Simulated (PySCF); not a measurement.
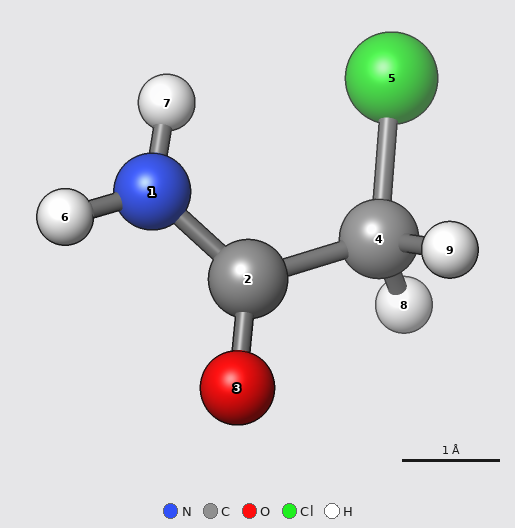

*The structure as given in the input (ball-and-stick view, seen at a tilt; atoms are numbered from 1 in the order of the input).*

Bond lengths as drawn: C–C 1.52 Å, C–Cl 1.78 Å, C–H 1.09 Å, C–N 1.34 Å, C–O 1.21 Å and H–N 1.00 Å.

**C$_{2}$H$_{4}$ClNO: property calculation**

- system: C$_{2}$H$_{4}$ClNO, SMILES NC(=O)CCl
- method: PBE/6-311G**, RKS (PySCF 2.14.0)

The geometry comes from this level: PBE0-D4/def2-TZVP.

## Input (job.py)
```python
# NC(=O)CCl
import numpy
from pyscf import gto, scf, dft, lo

mol = gto.Mole()
mol.atom = [
    ('N', (-0.098800, 1.127400, 0.754300)),
    ('C', (0.407600, -0.096000, 0.530700)),
    ('O', (1.189700, -0.662700, 1.263100)),
    ('C', (-0.032700, -0.821200, -0.729100)),
    ('Cl', (-1.174000, 0.043600, -1.787500)),
    ('H', (0.184800, 1.617600, 1.584200)),
    ('H', (-0.744300, 1.548800, 0.110400)),
    ('H', (-0.501200, -1.757100, -0.429800)),
    ('H', (0.857300, -1.046800, -1.313600)),
]
mol.basis = '6-311g**'
mol.max_memory = 1860
mol.verbose = 3
mol.build()

mf = dft.RKS(mol)
mf.xc = 'pbe'
mf.conv_tol = 1e-10
mf.grids.level = 4
mf.kernel()
if not mf.converged:
    mf = mf.newton().run(mf.mo_coeff, mf.mo_occ)

e_final = mf.e_tot
print('E = %.10f Eh' % e_final)
mf.analyze()
quad = mf.quad_moment()
occ = mf.mo_coeff[:, mf.mo_occ > 0]
iaos = lo.vec_lowdin(lo.iao.iao(mol, occ), mf.get_ovlp())
c = iaos.T @ mf.get_ovlp() @ occ
pop_iao, q_iao = scf.hf.mulliken_pop(lo.iao.reference_mol(mol), (c * mf.mo_occ[mf.mo_occ > 0]) @ c.T, numpy.eye(c.shape[0]), verbose=0)
print('IAO charges', numpy.round(q_iao, 4))
```

Hardware: 1 thread of Arm Neoverse V1, 24 GiB of memory available, shared host.

Launch command:
```bash
OMP_NUM_THREADS=1 python job.py
```

## Output
```
converged SCF energy = -668.454156169481
E = -668.4541561695 Eh
**** MO energy ****
MO #1   energy= -100.699667617017  occ= 2
MO #2   energy= -18.713262950396   occ= 2
MO #3   energy= -14.0104920899759  occ= 2
MO #4   energy= -9.98666491540764  occ= 2
MO #5   energy= -9.95176873356413  occ= 2
MO #6   energy= -9.19311388507677  occ= 2
MO #7   energy= -7.01993088739392  occ= 2
MO #8   energy= -7.00882463171603  occ= 2
MO #9   energy= -7.00817327378578  occ= 2
MO #10  energy= -0.965187331536318 occ= 2
MO #11  energy= -0.848590184090732 occ= 2
MO #12  energy= -0.799579920028928 occ= 2
MO #13  energy= -0.654089367099264 occ= 2
MO #14  energy= -0.551504152272587 occ= 2
MO #15  energy= -0.512146863899575 occ= 2
MO #16  energy= -0.441358549357343 occ= 2
MO #17  energy= -0.436028595499352 occ= 2
MO #18  energy= -0.39285918811947  occ= 2
MO #19  energy= -0.366707861766236 occ= 2
MO #20  energy= -0.3541083773863   occ= 2
MO #21  energy= -0.292452704293151 occ= 2
MO #22  energy= -0.277749421811246 occ= 2
MO #23  energy= -0.244312385386966 occ= 2
MO #24  energy= -0.219481180287798 occ= 2
MO #25  energy= -0.0189556153126884 occ= 0
MO #26  energy= -0.0176431719477831 occ= 0
MO #27  energy= 0.0151814408681703 occ= 0
MO #28  energy= 0.0448435873227213 occ= 0
MO #29  energy= 0.0707672433386306 occ= 0
MO #30  energy= 0.0838503628689968 occ= 0
MO #31  energy= 0.160592357738926  occ= 0
MO #32  energy= 0.216290661998144  occ= 0
MO #33  energy= 0.225994862971453  occ= 0
MO #34  energy= 0.260526853674399  occ= 0
MO #35  energy= 0.265035525240985  occ= 0
MO #36  energy= 0.299969640331614  occ= 0
MO #37  energy= 0.30758636498973   occ= 0
MO #38  energy= 0.319825184299973  occ= 0
MO #39  energy= 0.349539868238664  occ= 0
MO #40  energy= 0.37559549391163   occ= 0
MO #41  energy= 0.408840269545378  occ= 0
MO #42  energy= 0.414749480332222  occ= 0
MO #43  energy= 0.470345200021159  occ= 0
MO #44  energy= 0.503075267560727  occ= 0
MO #45  energy= 0.51864610255248   occ= 0
MO #46  energy= 0.54792099358507   occ= 0
MO #47  energy= 0.582886580821169  occ= 0
MO #48  energy= 0.591885914720245  occ= 0
MO #49  energy= 0.63412797540362   occ= 0
MO #50  energy= 0.682692686497665  occ= 0
MO #51  energy= 0.722667368772564  occ= 0
MO #52  energy= 0.772002118566866  occ= 0
MO #53  energy= 0.793486497268581  occ= 0
MO #54  energy= 0.803416468940715  occ= 0
MO #55  energy= 0.831931572815398  occ= 0
MO #56  energy= 0.857023956104688  occ= 0
MO #57  energy= 0.88364133250785   occ= 0
MO #58  energy= 0.901134826803531  occ= 0
MO #59  energy= 0.917772966888121  occ= 0
MO #60  energy= 1.01111599912853   occ= 0
MO #61  energy= 1.04606699369863   occ= 0
MO #62  energy= 1.0818351140343    occ= 0
MO #63  energy= 1.1213502581585    occ= 0
MO #64  energy= 1.20294681484777   occ= 0
MO #65  energy= 1.26345206352586   occ= 0
MO #66  energy= 1.34383555326078   occ= 0
MO #67  energy= 1.41379785538968   occ= 0
MO #68  energy= 1.45740131630031   occ= 0
MO #69  energy= 1.4677413670784    occ= 0
MO #70  energy= 1.49158520610993   occ= 0
MO #71  energy= 1.53342249812773   occ= 0
MO #72  energy= 1.56897875036976   occ= 0
MO #73  energy= 1.61670663434299   occ= 0
MO #74  energy= 1.62643649960172   occ= 0
MO #75  energy= 1.67739297453852   occ= 0
MO #76  energy= 1.72698442711606   occ= 0
MO #77  energy= 1.76229237757023   occ= 0
MO #78  energy= 1.90882958481365   occ= 0
MO #79  energy= 1.91142026603909   occ= 0
MO #80  energy= 1.9800313071079    occ= 0
MO #81  energy= 2.03560861318102   occ= 0
MO #82  energy= 2.09071282909823   occ= 0
MO #83  energy= 2.10672226862855   occ= 0
MO #84  energy= 2.21150264941628   occ= 0
MO #85  energy= 2.26881133359477   occ= 0
MO #86  energy= 2.28964148203614   occ= 0
MO #87  energy= 2.30646435549198   occ= 0
MO #88  energy= 2.33115805352809   occ= 0
MO #89  energy= 2.34392874891176   occ= 0
MO #90  energy= 2.35606350186495   occ= 0
MO #91  energy= 2.41409182690585   occ= 0
MO #92  energy= 2.58949181731456   occ= 0
MO #93  energy= 2.63649983275601   occ= 0
MO #94  energy= 2.66122749393528   occ= 0
MO #95  energy= 2.73322239944472   occ= 0
MO #96  energy= 2.80616522735899   occ= 0
MO #97  energy= 2.8202899953694    occ= 0
MO #98  energy= 2.84463698182872   occ= 0
MO #99  energy= 2.98148941287227   occ= 0
MO #100 energy= 3.04478740762491   occ= 0
MO #101 energy= 3.18227742500702   occ= 0
MO #102 energy= 3.23562470646594   occ= 0
MO #103 energy= 3.29763517048936   occ= 0
MO #104 energy= 3.48075358799065   occ= 0
MO #105 energy= 3.60218814473607   occ= 0
MO #106 energy= 3.61882301843196   occ= 0
MO #107 energy= 3.6648188351063    occ= 0
MO #108 energy= 3.91254433339816   occ= 0
MO #109 energy= 4.64952749044433   occ= 0
MO #110 energy= 4.77915163914436   occ= 0
MO #111 energy= 4.78932570905405   occ= 0
MO #112 energy= 4.9322942146012    occ= 0
MO #113 energy= 5.53039294782724   occ= 0
MO #114 energy= 9.42424242216734   occ= 0
MO #115 energy= 23.5108844125182   occ= 0
MO #116 energy= 23.5753523376746   occ= 0
MO #117 energy= 25.2758714456835   occ= 0
MO #118 energy= 25.3339822118614   occ= 0
MO #119 energy= 25.89761041144     occ= 0
MO #120 energy= 35.2850050230938   occ= 0
MO #121 energy= 49.6008832263427   occ= 0
MO #122 energy= 214.681988119152   occ= 0
 ** Mulliken atomic charges  **
charge of    0N =     -0.38587
charge of    1C =      0.37322
charge of    2O =     -0.45229
charge of    3C =     -0.23303
charge of    4Cl =     -0.11669
charge of    5H =      0.24979
charge of    6H =      0.24933
charge of    7H =      0.15775
charge of    8H =      0.15779
Dipole moment(X, Y, Z, Debye): -1.02476,  1.65689, -0.19570
Traceless quadrupole moment (Debye*A):

IAO charges [-0.4843  0.4054 -0.4614 -0.3245 -0.1014  0.2924  0.2841  0.1948  0.1949]
```

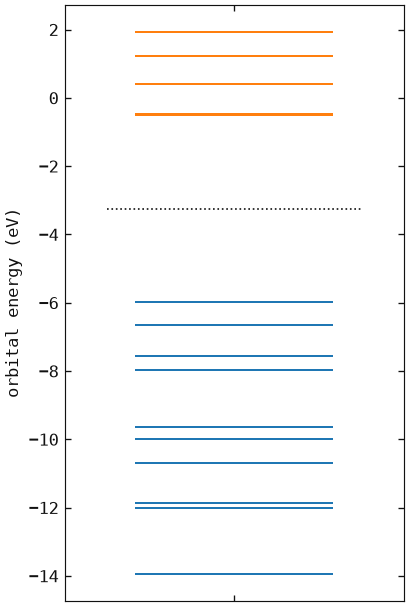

*Orbital energies near the frontier; the dotted line parts filled from empty levels, and levels within 0.02 eV of each other stand side by side.*

Highest filled −5.97 eV, lowest empty −0.52 eV, 5.45 eV apart.

## Results in brief

```json
{"quantity": "outcome", "value": "converged"}
{"quantity": "total energy", "value": "−668.454156 hartree"}
{"quantity": "basis functions", "value": "122"}
{"quantity": "HOMO", "value": "−5.97 eV"}
{"quantity": "LUMO", "value": "−0.52 eV"}
{"quantity": "dipole moment", "value": "1.96 D"}
{"quantity": "wall time", "value": "27 s"}
{"quantity": "peak memory", "value": "0.68 GiB"}
```
